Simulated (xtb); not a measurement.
# doublet [C2H9N2Si]2+ at 3 levels

Aim: a comparison of 3 runs (GFN2-xTB, GFN0-xTB, GFN1-xTB) of doublet [C2H9N2Si]2+. 

Program for the calculation: xtb 6.7.1.

1 further run of the same task is left out (set aside as unsound or not needed).

**1. The system as given**

The species is [C2H9N2Si]2+ (14 atoms), meant as a doublet with charge +2. SMILES of the parent species: `N[SiH]1C[NH2+]C1`. The shape is that of a GFN2-xTB optimisation. This is one conformer, not always the lowest. That shape belongs to the parent species and isn't relaxed for this state.

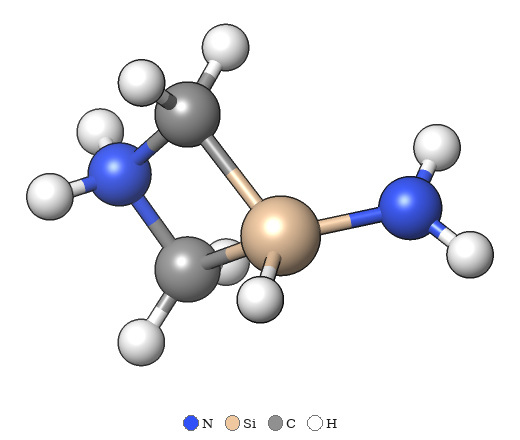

Viewed from a chosen angle; nitrogen blue, silicon light orange, carbon grey, hydrogen white.

**2. Energy and forces at GFN2-xTB (run 1)**

The input, geom.xyz:

```xyz
14
start
N     -1.309810     0.327360     1.855990
Si    -0.021540     0.679570     0.820790
C      0.865490    -0.907490     0.133860
N      0.677990    -0.477830    -1.282780
C     -0.306560     0.631790    -1.115280
H     -1.717990     1.006820     2.475940
H     -1.815260    -0.544860     1.874080
H      0.834780     1.761860     1.254970
H      0.327590    -1.833240     0.322250
H      1.910370    -1.085720     0.369560
H      0.359140    -1.225900    -1.904300
H      1.555480    -0.118850    -1.664210
H     -0.059240     1.488560    -1.735930
H     -1.300430     0.297930    -1.404930
```

On the command line:

```bash
$ xtb geom.xyz --grad --chrg 2 -u 1 -P 1 | tee run.log
```

Output:

```text
* xtb version 6.7.1
[...]
          :  # basis functions                  35          :
[...]
          :  # electrons                        29          :
[...]
          :  Hamiltonian                  GFN2-xTB          :
[...]
          :  net charge                          2          :
          :  unpaired electrons                  1          :
[...]
   *** convergence criteria satisfied after 17 iterations ***
[...]
         ::                     SUMMARY                     ::
         :::::::::::::::::::::::::::::::::::::::::::::::::::::
         :: total energy             -15.346242820783 Eh    ::
         :: gradient norm              0.056067091900 Eh/a0 ::
         :: HOMO-LUMO gap              5.742315915697 eV    ::
         ::.................................................::
         :: SCC energy               -15.552362243144 Eh    ::
         :: -> isotropic ES            0.370356625038 Eh    ::
         :: -> anisotropic ES         -0.022865395513 Eh    ::
         :: -> anisotropic XC          0.011976343639 Eh    ::
         :: -> dispersion             -0.005954380309 Eh    ::
         :: repulsion energy           0.206119422360 Eh    ::
         :: add. restraining           0.000000000000 Eh    ::
         :: total charge               2.000000000008 e     ::
         :::::::::::::::::::::::::::::::::::::::::::::::::::::
[...]
        15        1.0040           -0.7807130             -21.2443 (HOMO)
        16                         -0.5696868             -15.5020 (LUMO)
[...]
          | TOTAL ENERGY              -15.346242820783 Eh   |
          | GRADIENT NORM               0.056067091900 Eh/α |
          | HOMO-LUMO GAP               5.742315915697 eV   |
           -------------------------------------------------
[...]
```

Standard error:

```text
normal termination of xtb
```

Wall time 0.046 s (1 thread of Intel Xeon Platinum 8259CL at 2.50GHz (Skylake/Cascade Lake), shared host).

**3. Energy and forces at GFN0-xTB (run 2)**

The input, in.coord:

```
$coord angs
    -1.3098100     0.3273600     1.8559900  N
    -0.0215400     0.6795700     0.8207900  Si
     0.8654900    -0.9074900     0.1338600  C
     0.6779900    -0.4778300    -1.2827800  N
    -0.3065600     0.6317900    -1.1152800  C
    -1.7179900     1.0068200     2.4759400  H
    -1.8152600    -0.5448600     1.8740800  H
     0.8347800     1.7618600     1.2549700  H
     0.3275900    -1.8332400     0.3222500  H
     1.9103700    -1.0857200     0.3695600  H
     0.3591400    -1.2259000    -1.9043000  H
     1.5554800    -0.1188500    -1.6642100  H
    -0.0592400     1.4885600    -1.7359300  H
    -1.3004300     0.2979300    -1.4049300  H
$end
```

On the command line:

```bash
$ xtb in.coord -c 2 --uhf 1 --grad --gfn 0 | tee in.out
```

Output:

```text
* xtb version 6.7.1
[...]
          :  # basis functions                  44          :
[...]
          :  # electrons                        29          :
[...]
 Zeroth order Hamiltonian       ...        0 min,  0.000 sec ( 10.948%)
[...]
         ::                     SUMMARY                     ::
         :::::::::::::::::::::::::::::::::::::::::::::::::::::
         :: total energy             -13.192860000908 Eh    ::
         :: gradient norm              0.049221156176 Eh/a0 ::
         :: HOMO-LUMO gap              4.879956198581 eV    ::
         ::.................................................::
         :: H0 energy                -16.153604170811 Eh    ::
         :: repulsion energy           0.225256034299 Eh    ::
         :: electrostat energy         2.763332612083 Eh    ::
         :: -> Gsolv                   0.000000000000 Eh    ::
         ::    -> Gsasa                0.000000000000 Eh    ::
         ::    -> Gshift               0.000000000000 Eh    ::
         :: dispersion energy         -0.002871645708 Eh    ::
         :: short-range corr.         -0.024972830770 Eh    ::
         :: add. restraining           0.000000000000 Eh    ::
         :: total charge               2.000000000000 e     ::
         :::::::::::::::::::::::::::::::::::::::::::::::::::::
[...]
        15        1.0000           -0.4160355             -11.3209 (HOMO)
        16                         -0.2367004              -6.4409 (LUMO)
[...]
          | TOTAL ENERGY              -13.192860000908 Eh   |
          | GRADIENT NORM               0.049221156176 Eh/α |
          | HOMO-LUMO GAP               4.879956198581 eV   |
           -------------------------------------------------
[...]
```

Standard error:

```text
normal termination of xtb
```

It took 0.038 s on 1 thread of Intel Xeon Platinum 8259CL at 2.50GHz (Skylake/Cascade Lake), shared host.

**4. Energy and gradient at GFN1-xTB (run 3)**

The input, struc.xyz:

```xyz
14
start
N     -1.30981     0.32736     1.85599
Si    -0.02154     0.67957     0.82079
C      0.86549    -0.90749     0.13386
N      0.67799    -0.47783    -1.28278
C     -0.30656     0.63179    -1.11528
H     -1.71799     1.00682     2.47594
H     -1.81526    -0.54486     1.87408
H      0.83478     1.76186     1.25497
H      0.32759    -1.83324     0.32225
H      1.91037    -1.08572     0.36956
H      0.35914    -1.22590    -1.90430
H      1.55548    -0.11885    -1.66421
H     -0.05924     1.48856    -1.73593
H     -1.30043     0.29793    -1.40493
```

On the command line:

```bash
$ xtb --json --grad --chrg 2 --uhf 1 --gfn 1 -- struc.xyz | tee run.log
```

Output:

```text
* xtb version 6.7.1
[...]
          :  # basis functions                  44          :
[...]
          :  # electrons                        29          :
[...]
          :  Hamiltonian                  GFN1-xTB          :
[...]
          :  net charge                          2          :
          :  unpaired electrons                  1          :
[...]
   *** convergence criteria satisfied after 16 iterations ***
[...]
         ::                     SUMMARY                     ::
         :::::::::::::::::::::::::::::::::::::::::::::::::::::
         :: total energy             -16.227739393398 Eh    ::
         :: gradient norm              0.037482136178 Eh/a0 ::
         :: HOMO-LUMO gap              6.539912325081 eV    ::
         ::.................................................::
         :: SCC energy               -16.423373259646 Eh    ::
         :: -> electrostatic           0.368156272505 Eh    ::
         :: repulsion energy           0.200634352682 Eh    ::
         :: dispersion energy         -0.005000486435 Eh    ::
         :: halogen bond corr.         0.000000000000 Eh    ::
         :: add. restraining           0.000000000000 Eh    ::
         :: total charge               2.000000000001 e     ::
         :::::::::::::::::::::::::::::::::::::::::::::::::::::
[...]
        15        1.0081           -0.8090892             -22.0164 (HOMO)
        16                         -0.5687519             -15.4765 (LUMO)
[...]
          | TOTAL ENERGY              -16.227739393398 Eh   |
          | GRADIENT NORM               0.037482136178 Eh/α |
          | HOMO-LUMO GAP               6.539912325081 eV   |
           -------------------------------------------------
[...]
```

Standard error:

```text
normal termination of xtb
```

It took 0.05 s on 1 thread of Intel Xeon Platinum 8259CL at 2.50GHz (Skylake/Cascade Lake), shared host.

**5. All runs side by side**

```csv
run,level,energy (Eh),HOMO energy (eV),LUMO energy (eV),dispersion energy (kJ/mol),wall time
1,GFN2-xTB,-15.346243,-21.24,-15.50,-15.63,0.046 s
2,GFN0-xTB,-13.192860,-11.32,-6.44,-7.54,0.038 s
3,GFN1-xTB,-16.227739,-22.02,-15.48,-13.13,0.05 s
```

**6. Outcome**

| quantity | value |
| --- | --- |
| run 3: total energy | -16.22774 Eh |
| run 3: HOMO energy (partly filled) | -22.02 eV |
| run 3: LUMO energy | -15.48 eV |
| run 3: dispersion energy | -13.13 kJ/mol |
| run 3: largest force on an atom | 1.032 eV/Å |

**Reading.** Force-field and semi-empirical energies have zeros of their own, so their totals don't compare. All runs together took 0.13 s, the longest 0.05 s.
